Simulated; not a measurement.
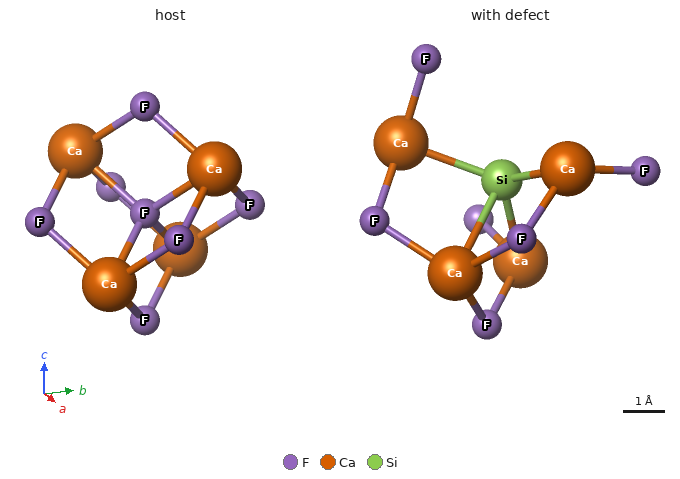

Left: perfect CaF₂. Right: the same region with one point defect, after relaxing the atoms in a supercell of 96 sites. Style: ball-and-stick. Shown: the atoms within 3.3 Å of one point, slightly off an axis.

Theory: DFT, PBEsol, PAW, plane waves. (plane-wave cutoff 420 eV; k-point mesh 1 × 1 × 1; mesh shifted by (0.25, 0.25, 0.25); no spin polarisation) Fermi-Dirac smearing of 0.01 eV. A uniform background neutralises the charged cell. The axes drawn are those of the host's conventional cell.

### Which defect is it?

A fluorine atom is replaced by silicon.

The charge state of the cell is −3.

### What does the relaxation do around it?

In the host the F atom has 4 Ca at 2.35 Å, 6 F at 2.71 Å; the Si atom ends with 4 Ca at 2.64 to 3.08 Å. Of the host's atoms, a fluorine atom moves furthest from its site, by 1.90 Å. The Si atom itself moves 1.11 Å from where it was put.

Limits of the set-up: the cell is charged, on a uniform background, and energies carry no finite-size correction.

Time and hardware: the run behind this (96 atoms in its input, 3 SCF iterations) took 16 s (wall time) on one NVIDIA GB200 GPU, with 8 threads of Arm Neoverse V2. The machine was shared, and the program was a development build.
